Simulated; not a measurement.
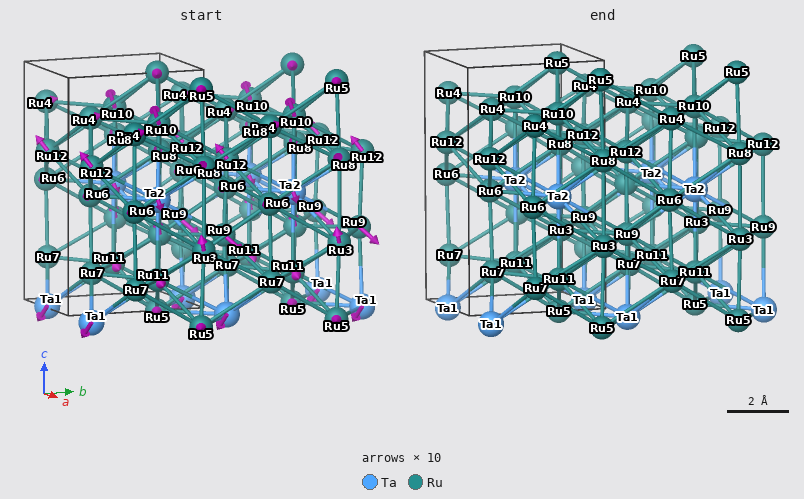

The structure of a crystal of TaRu₅ (a generated structure, set up in P1) (coarse preliminary run) before (left) and after (right) a relaxation, at one scale. The purple arrows give the displacements (the part carried along by the change of the cell is left out), magnified 10 times.

The picture is a ball-and-stick view of the cell of the calculation, repeated 2 × 2 × 1 with one cell outlined, seen slightly off an axis.

The calculation used DFT PBE, scalar-relativistic, plane waves, PAW. Settings: plane-wave cutoff 420 eV; k-point mesh 6 × 4 × 4; occupations gaussian; smearing width 0.2 eV; no spin polarisation; cell and atoms relaxed; force threshold 0.025 eV/Å; at most 60 steps.

What changed between the two?

Answer. Ru10 moves most relative to the cell: 0.12 Å roughly along [−3 1 1]. Largest moves by element: Ru 0.12 Å, Ta 0.08 Å. The volume changes by +4.5 %, with a 4.403 → 4.371 Å (−0.7 %), b 4.744 → 4.790 Å (+1.0 %), c 7.960 → 8.301 Å (+4.3 %), α 89.2° → 90.0°, β 89.9° → 90.0°, γ 89.4° → 90.0°. Near-neighbour distances that change, for instance: Ru9–Ru12 2.550 → 2.760 Å, Ta2–Ru10 2.577 → 2.771 Å, Ru3–Ru5 2.554 → 2.719 Å, Ta2–Ru12 2.618 → 2.765 Å. The space group (tolerance 0.01 Å) goes from P1 (No. 1) to P-62m (No. 189). After 4 accepted moves (6 points after the start) the energy has fallen by 80.6 meV per atom. The largest force component goes from 1.3 to 0.0059 eV/Å. Pressure: 15.84 GPa at the start and 0.01 GPa at the end. The line search rejected the trial step at point 4 of the run, counted from 0. At 1 point the geometry stayed and the basis and grid were re-selected for the new cell (energy shift of 0.3 meV per atom at most each time).

Cost: the PBE cell relaxation behind this (12 atoms in its input) took 81 s of wall time on 4 threads of Intel Xeon 6975P-C (Granite Rapids), with a peak memory of 1.2 GiB. The command was `dft run input.yaml --threads 4 --pin off --max-ram 8192MiB --backend cpu --events-out ev --progress --plain --runs-dir out`. The host was shared, and the program was a development build.
